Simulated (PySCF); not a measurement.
**Two runs on C3H7NSSi**

System: C3H7NSSi, SMILES CN1[SiH2]CC1=S.
Method of the first run: TDDFT HF/def2-SVPD, vertical, gas phase, core orbitals frozen in the response (PySCF 2.14.0).

The geometry comes from this level: PBE0-D3(BJ)/def2-SVP. Text and figures count atoms from 1; the logs count them from 0 in places.

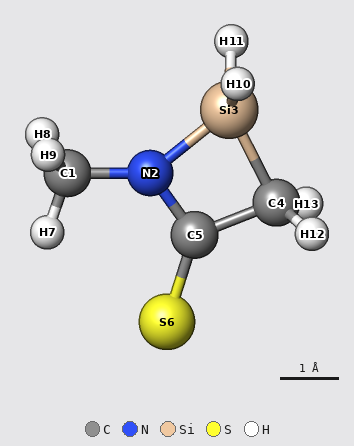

**Figure 1.** The structure as given in the input (ball-and-stick view, seen at a tilt; atoms are numbered from 1 in the order of the input).

Input, the first run:
```
{"job": {"kind": "uv", "xc": "HF", "basis": "def2-SVPD", "ip": true}, "charge": 0, "multiplicity": 1}
C      1.599839     0.792057     0.263227
N      0.241030     0.540564    -0.129974
Si    -0.944410    -0.785541    -0.143969
C     -1.891659     0.670762    -0.882854
C     -0.606113     1.470268    -0.668952
S     -0.317651     3.047137    -1.000471
H      1.800351     1.866967     0.136839
H      2.306182     0.221858    -0.361920
H      1.761027     0.513297     1.316196
H     -1.317325    -1.282020     1.212527
H     -0.573279    -1.941734    -1.010367
H     -2.738003     1.079389    -0.312460
H     -2.175546     0.619099    -1.943617
```

The first line tells a small driver script what to run in PySCF; the rest is the geometry in Å.

Launched with:
```bash
OMP_NUM_THREADS=1 python <driver script> task.json out
```

Hardware: 1 CPU thread, shared host.

Output (the first run):
```
final grid: 105896 points
cycle   1  E = -858.1303753810  dE =  1.201e+00  |g| = 5.898e-01  |ddm| = 4.991e+00
cycle   2  E = -858.2149112244  dE = -8.454e-02  |g| = 4.077e-01  |ddm| = 1.714e+00
cycle   3  E = -858.2598825574  dE = -4.497e-02  |g| = 8.336e-02  |ddm| = 9.208e-01
cycle   4  E = -858.2628262646  dE = -2.944e-03  |g| = 2.320e-02  |ddm| = 2.631e-01
cycle   5  E = -858.2630424342  dE = -2.162e-04  |g| = 5.919e-03  |ddm| = 6.908e-02
cycle   6  E = -858.2630769803  dE = -3.455e-05  |g| = 3.002e-03  |ddm| = 3.669e-02
cycle   7  E = -858.2630828117  dE = -5.831e-06  |g| = 1.082e-03  |ddm| = 1.255e-02
cycle   8  E = -858.2630840165  dE = -1.205e-06  |g| = 4.182e-04  |ddm| = 5.721e-03
cycle   9  E = -858.2630841854  dE = -1.689e-07  |g| = 1.467e-04  |ddm| = 1.767e-03
cycle  10  E = -858.2630842102  dE = -2.489e-08  |g| = 5.031e-05  |ddm| = 6.871e-04
cycle  11  E = -858.2630842132  dE = -2.922e-09  |g| = 1.413e-05  |ddm| = 2.668e-04
cycle  12  E = -858.2630842134  dE = -2.183e-10  |g| = 5.595e-06  |ddm| = 6.468e-05
converged SCF energy = -858.2630842134

Static polarisability (au): isotropic 87.549, principal 66.377 83.478 112.793

Singlet excitations
state   eV       nm        f      main configurations
  1   4.2746    290.0   0.00001   H->L+2 0.79, H->L+7 0.18
  2   5.6464    219.6   0.28105   H-1->L+2 0.83, H-1->L+7 0.09
  3   6.7897    182.6   0.07786   H->L+3 0.26, H->L+1 0.17, H->L+4 0.17
  4   6.9136    179.3   0.02400   H-1->L+1 0.65, H-1->L+3 0.11
  5   7.0094    176.9   0.02015   H->L+4 0.51, H->L+3 0.14
  6   7.1702    172.9   0.05414   H-1->L 0.57, H-1->L+3 0.23
  7   7.4742    165.9   0.28449   H->L 0.52, H->L+1 0.28
  8   7.5828    163.5   0.00938   H-2->L+2 0.45, H-1->L+4 0.17, H-2->L+7 0.09
  9   7.7411    160.2   0.00094   H->L+7 0.68, H->L+2 0.17
 10   7.7632    159.7   0.00135   H-1->L+4 0.42, H-2->L+2 0.18, H-1->L+3 0.10

Triplet excitations (Tamm-Dancoff, eV): 3.5763 3.9476 6.4033 6.4837
Vertical ionisation energy (delta-SCF) = 6.9555 eV
```

The input of the second run differs as follows (lines with − go, lines with + come):
```diff
-"xc": "HF"
+"xc": "PBE"
```

How does the second run compare with the first run?

The total energies belong to different methods, so their difference says nothing on which is more stable or more accurate. The HOMO goes from −8.72 to −5.04 eV. The LUMO goes from 2.11 to −1.81 eV. The dipole moment goes from 4.97 to 4.04 D. The lowest excitation goes from 4.27 to 3.36 eV. The strongest computed line goes from 7.47 to 5.10 eV (the strongest in each run, whichever transition that is). The method changes from HF to PBE. Exact exchange removes part of the self-interaction error of semilocal functionals, which pushes filled and empty levels apart. The SCF takes 16 iterations against 12.

Output (the second run):
```
coarse grid: 11912 points
cycle   1  E = -859.9096307090  dE =  5.511e-01  |g| = 4.809e-01  |ddm| = 6.097e+00
cycle   2  E = -859.6766378195  dE =  2.330e-01  |g| = 9.350e-01  |ddm| = 2.529e+00
cycle   3  E = -859.9498713247  dE = -2.732e-01  |g| = 3.152e-01  |ddm| = 2.088e+00
cycle   4  E = -859.9787860993  dE = -2.891e-02  |g| = 1.109e-01  |ddm| = 5.994e-01
cycle   5  E = -859.9816678406  dE = -2.882e-03  |g| = 3.965e-02  |ddm| = 1.845e-01
cycle   6  E = -859.9820667554  dE = -3.989e-04  |g| = 1.217e-02  |ddm| = 7.141e-02
cycle   7  E = -859.9820995484  dE = -3.279e-05  |g| = 6.012e-03  |ddm| = 2.505e-02
cycle   8  E = -859.9821085804  dE = -9.032e-06  |g| = 8.441e-04  |ddm| = 9.022e-03
final grid: 105896 points
cycle   9  E = -860.1057701550  dE =  1.190e-05  |g| = 1.576e-02  |ddm| = 1.278e-01
cycle  10  E = -860.1052174358  dE =  5.527e-04  |g| = 4.554e-02  |ddm| = 8.257e-02
cycle  11  E = -860.1058277590  dE = -6.103e-04  |g| = 6.629e-03  |ddm| = 6.945e-02
cycle  12  E = -860.1058393898  dE = -1.163e-05  |g| = 7.711e-04  |ddm| = 8.521e-03
cycle  13  E = -860.1058395845  dE = -1.947e-07  |g| = 3.289e-04  |ddm| = 1.745e-03
cycle  14  E = -860.1058396106  dE = -2.610e-08  |g| = 7.952e-05  |ddm| = 4.710e-04
cycle  15  E = -860.1058396120  dE = -1.369e-09  |g| = 2.465e-05  |ddm| = 1.264e-04
cycle  16  E = -860.1058396121  dE = -1.555e-10  |g| = 6.056e-06  |ddm| = 4.258e-05
converged SCF energy = -860.1058396121

Static polarisability (au): isotropic 99.524, principal 70.885 95.534 132.153

Singlet excitations
state   eV       nm        f      main configurations
  1   3.3628    368.7   0.00001   H->L 1.00
  2   3.8434    322.6   0.03935   H->L+1 0.93
  3   4.4316    279.8   0.00006   H-1->L+1 1.00
  4   4.6805    264.9   0.01058   H->L+2 1.00
  5   5.0971    243.2   0.17929   H-1->L 0.51, H->L+3 0.42
  6   5.2505    236.1   0.16446   H->L+3 0.58, H-1->L 0.34
  7   5.3756    230.6   0.02045   H-1->L+2 1.00
  8   5.5028    225.3   0.03495   H->L+4 0.98
  9   5.8703    211.2   0.00250   H-1->L+3 0.99
 10   5.9122    209.7   0.01707   H->L+5 0.76, H->L+6 0.24

Triplet excitations (Tamm-Dancoff, eV): 3.0563 3.4287 3.6059 4.3355
Vertical ionisation energy (delta-SCF) = 8.0936 eV
Vertical electron affinity (delta-SCF) = -0.7608 eV
```

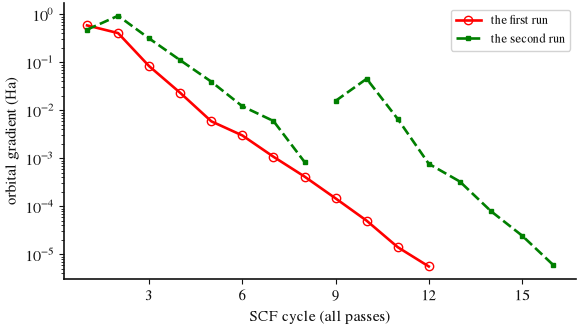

**Figure 2.** Convergence of the two runs: orbital gradient against the SCF cycle. A break in a curve parts two SCF passes (coarse and final grid). The first run takes 12 cycles in all, and the second run takes 16.

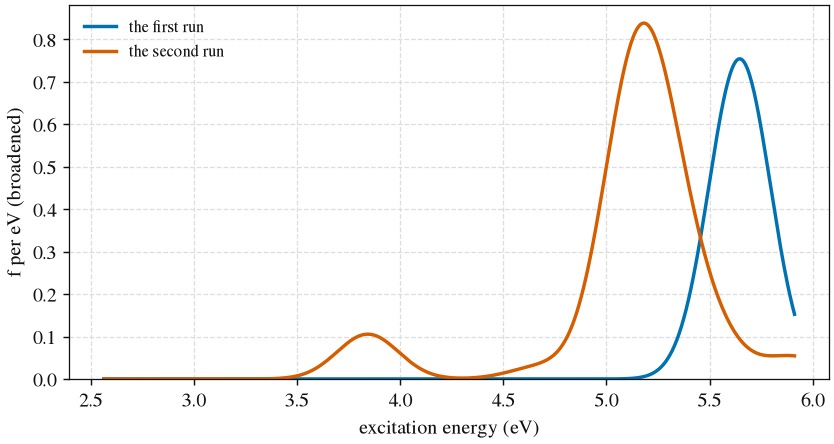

**Figure 3.** Absorption of the two runs from their computed states, each broadened by a Gaussian of 0.35 eV full width; the range ends where the shorter list of states ends.

The two runs side by side:

| quantity | the first run | the second run |
| --- | --- | --- |
| outcome | converged | converged |
| total energy (hartree) | −858.263084 | −860.105840 |
| HOMO (eV) | −8.72 | −5.04 |
| LUMO (eV) | 2.11 | −1.81 |
| dipole moment (D) | 4.97 | 4.04 |
| lowest excitation (eV) | 4.27 | 3.36 |
| SCF iterations | 12 | 16 |
| strongest computed line (eV) | 7.47 | 5.10 |
| basis functions | 187 | 187 |
| wall time (shared host) | 29 s | 2.3 min |

Hardware for the timed runs behind this: one thread of Arm Neoverse V1. The machines were shared with other jobs.
